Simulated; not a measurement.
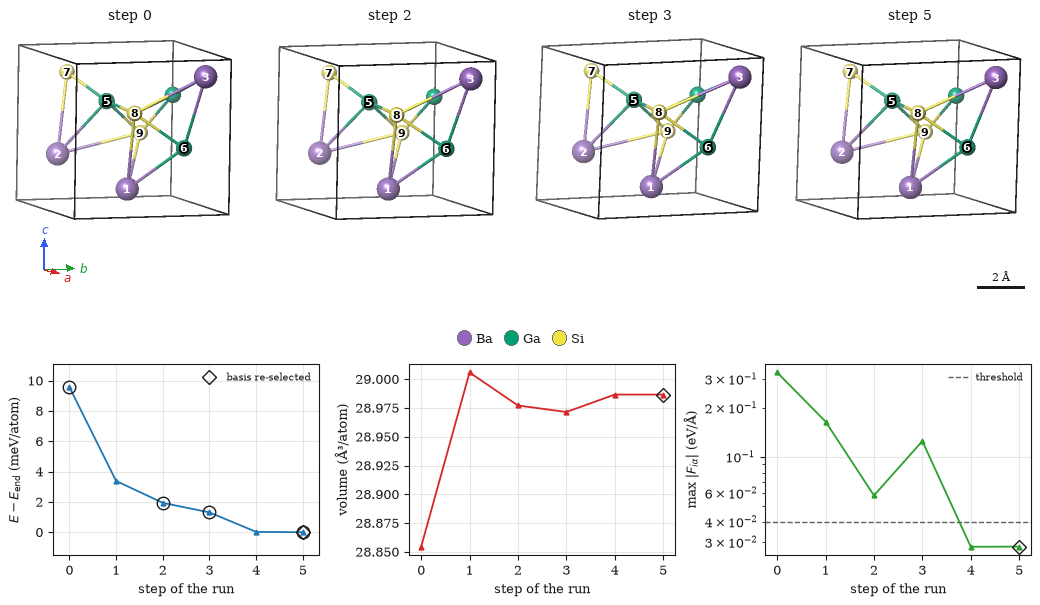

Frames of a relaxation of an amorphous cell of composition BaGaSi (coarse preliminary run), marked on the history of the run. The picture is a ball-and-stick view of the cell of the calculation, reduced to other axes, seen slightly off an axis. Lengths and directions refer to the drawn axes.

Case: atoms packed at random at 1.25 times the crystal's volume, relaxed further on a centred mesh.

These are results of an electronic-structure code, DFT PBE, scalar-relativistic, plane waves, PAW, not measurements. Set-up: plane-wave cutoff 420 eV; k-point mesh 3 × 4 × 4; occupations gaussian; smearing width 0.1 eV; no spin polarisation; cell and atoms relaxed; force threshold 0.04 eV/Å; at most 25 steps.

> Describe the path.

The largest move relative to the cell is that of a Ba atom, 0.17 Å roughly along [−2 2 −1]. By element the largest moves are Ba 0.17 Å, Si 0.14 Å, Ga 0.13 Å. Cell: a 6.218 → 6.270 Å (+0.8 %), b 6.670 → 6.822 Å (+2.3 %), c 6.805 → 6.745 Å (−0.9 %), α 87.6° → 85.9°, γ 67.1° → 65.1°. Volume +0.5 %. Near-neighbour distances that change, for instance: Ba–Si 4.579 → 4.268 Å, Ba–Si 3.979 → 3.753 Å, Ba–Si 3.571 → 3.779 Å, Ba–Si 3.733 → 3.938 Å. Among the angles between lasting bonds that change: Ba–Ga–Si 144.6° → 136.0°, Ba–Ga–Ba 112.2° → 104.0°, Ba–Ga–Ba 106.7° → 99.1°. The energy falls by 9.6 meV per atom in 4 accepted moves (5 points after the start). Largest force component: 0.33 eV/Å at the start, 0.028 eV/Å at the end. The pressure goes from 0.04 to 0.00 GPa. The SCF was repeated once at an unchanged geometry on a basis and grid sized afresh for the cell, which shifted the energy by less than 0.05 meV per atom at most. The run took 63 s on 2 threads of Intel(R) Xeon(R) 6975P-C (Granite Rapids), with other jobs on the host, peak memory 0.71 GiB. From step 0 to 2: Ga and Si atoms move most (0.08 Å), volume +0.4 %, energy −7.6 meV per atom. From step 2 to 3: a Ba atom moves most (0.18 Å), energy −0.6 meV per atom. From step 3 to 5: a Ba atom moves most (0.08 Å), energy −1.3 meV per atom.

```csv
step,"E − E(0), meV/atom","largest force component, eV/Å","pressure, GPa","volume, Å³/atom",note
0,0.00,0.3284,0.04,28.854,
1,-6.20,0.1643,-0.04,29.006,
2,-7.65,0.0579,0.00,28.977,
3,-8.28,0.1247,0.05,28.971,
4,-9.56,0.0281,0.00,28.987,
5,-9.58,0.0281,0.00,28.987,"same geometry, new basis"
```

Limits of the set-up: the periodic images lie only 6.2 Å apart, so the values are limited by the cell's size.
